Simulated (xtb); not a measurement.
# GeH3O2F (SMILES [OH][GeH]([OH])[F]) at GFN1-xTB

Wanted: an optimisation with harmonic vibrations of GeH3O2F. 

Program for the calculation: xtb 6.7.1.

9 further runs of the same task are left out: 9 set aside as unsound or not needed.

## Step 1: The system as given

GeH3O2F has 7 atoms, charge 0, and is taken as a singlet. As SMILES, `[OH][GeH]([OH])[F]`. The shape is that of a PBE0-D4/def2-TZVP optimisation. This is one conformer, not always the lowest. The run starts from this shape.

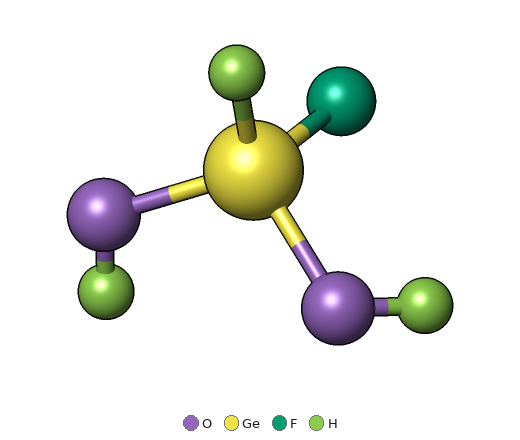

Viewed from a chosen angle; oxygen purple, germanium yellow, fluorine teal, hydrogen green.

## Step 2: An optimisation with harmonic vibrations at GFN1-xTB

File xtb.inp:

```
$chrg 0
$spin 0
$end
```

File input.xyz:

```xyz
7
start
O     -0.35290000     1.14030000    -0.85930000
Ge    -0.10750000    -0.02680000     0.43240000
O      1.51820000    -0.65600000     0.30760000
F     -1.26030000    -1.28450000     0.11320000
H     -1.20920000     1.04180000    -1.28390000
H     -0.33140000     0.48580000     1.84750000
H      1.80440000    -0.76870000    -0.60310000
```

Run with:

```
xtb --input xtb.inp --ohess vtight --gfn1 -- input.xyz > run.log
```

Output:

```text
* xtb version 6.7.1
[...]
          :  # basis functions                  28          :
[...]
          :  # electrons                        26          :
[...]
          :  Hamiltonian                  GFN1-xTB          :
[...]
          :  net charge                          0          :
          :  unpaired electrons                  0          :
[...]
   *** convergence criteria satisfied after 10 iterations ***
[...]
   *** GEOMETRY OPTIMIZATION CONVERGED AFTER 12 ITERATIONS ***
[...]
   *** convergence criteria satisfied after 3 iterations ***
[...]
         ::                     SUMMARY                     ::
         :::::::::::::::::::::::::::::::::::::::::::::::::::::
         :: total energy             -17.877092794882 Eh    ::
         :: gradient norm              0.000084775236 Eh/a0 ::
         :: HOMO-LUMO gap              7.922567746814 eV    ::
         ::.................................................::
         :: SCC energy               -17.941693153457 Eh    ::
         :: -> electrostatic           0.118781962937 Eh    ::
         :: repulsion energy           0.066062991575 Eh    ::
         :: dispersion energy         -0.001462633000 Eh    ::
         :: halogen bond corr.         0.000000000000 Eh    ::
         :: add. restraining           0.000000000000 Eh    ::
         :: total charge               0.000000000000 e     ::
         :::::::::::::::::::::::::::::::::::::::::::::::::::::
[...]
        13        2.0000           -0.4908363             -13.3563 (HOMO)
        14                         -0.1996873              -5.4338 (LUMO)
[...]
 projected vibrational frequencies (cm⁻¹)
eigval :       -0.00    -0.00    -0.00     0.00     0.00     0.00
eigval :      156.68   180.96   213.86   230.57   275.28   480.66
eigval :      576.16   597.68   626.04   635.05   714.33   756.50
eigval :     2409.56  3679.79  3698.70
Molecule has no symmetry elements
It seems to be the C1 point group
 reduced masses (amu)
   1: 27.62   2: 48.00   3: 39.32   4: 39.79   5: 28.58   6: 17.09   7:  9.41   8: 13.37
[...]
         ::                  THERMODYNAMIC                  ::
         :::::::::::::::::::::::::::::::::::::::::::::::::::::
         :: total free energy         -17.872421698340 Eh   ::
         ::.................................................::
         :: total energy              -17.877092794882 Eh   ::
         :: zero point energy           0.034700625296 Eh   ::
         :: G(RRHO) w/o ZPVE           -0.030029528753 Eh   ::
         :: G(RRHO) contrib.            0.004671096543 Eh   ::
         :::::::::::::::::::::::::::::::::::::::::::::::::::::
[...]
          | TOTAL ENERGY              -17.877092794882 Eh   |
          | TOTAL ENTHALPY            -17.834826054232 Eh   |
          | TOTAL FREE ENERGY         -17.872421698340 Eh   |
          | GRADIENT NORM               0.000084775089 Eh/α |
[...]
```

Standard error:

```text
normal termination of xtb
```

It also wrote xtbopt.xyz:

```text
7
 energy: -17.877092794882 gnorm: 0.000084775236 xtb: 6.7.1
O           -0.31553384485072        1.07272913197872       -0.88319646620654
Ge          -0.10134454061693       -0.02024761503249        0.46955472094317
O            1.48912878671685       -0.69573518175294        0.30208488425506
F           -1.24089402802415       -1.27042288129294        0.11625747764472
H           -1.20040116490719        1.05276111475160       -1.24838785519155
H           -0.34486142633901        0.48746013991823        1.81078210338747
H            1.77520570227513       -0.69464510912136       -0.61269495995243
```

Run time: 0.4 s. Hardware: 1 thread of Intel Xeon Platinum 8259CL at 2.50GHz (Skylake/Cascade Lake), shared host.

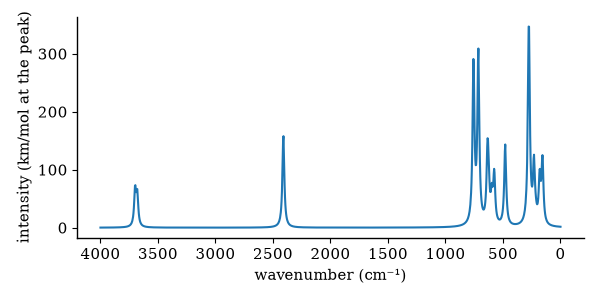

Harmonic infrared spectrum, unscaled, lines broadened by 10 cm⁻¹.

## Step 3: What came out

Level: GFN1-xTB.

| quantity | value |
| --- | --- |
| total energy at the end | -17.87709 Eh |
| dipole moment | 2.10 D |
| HOMO energy | -13.36 eV |
| LUMO energy | -5.43 eV |
| HOMO–LUMO gap | 7.92 eV |
| dispersion energy | -3.84 kJ/mol |
| lowest harmonic wavenumber | 157 cm⁻¹ |
| highest harmonic wavenumber | 3699 cm⁻¹ |
| zero-point energy | 91.1 kJ/mol |

What this shows: At the final geometry: Bond lengths: O1–Ge2 1.752 Å, Ge2–O3 1.736 Å, Ge2–F4 1.728 Å, O1–H5 0.957 Å, Ge2–H6 1.455 Å, O3–H7 0.958 Å. Angles: O1–Ge2–O3 106.3°, O1–Ge2–F4 102.3°, O3–Ge2–F4 107.6°, O1–Ge2–H6 118.3°, O3–Ge2–H6 112.2°, F4–Ge2–H6 109.3°, Ge2–O1–H5 113.2°, Ge2–O3–H7 111.4°. All 15 modes are real, so the shape is a minimum at this level.
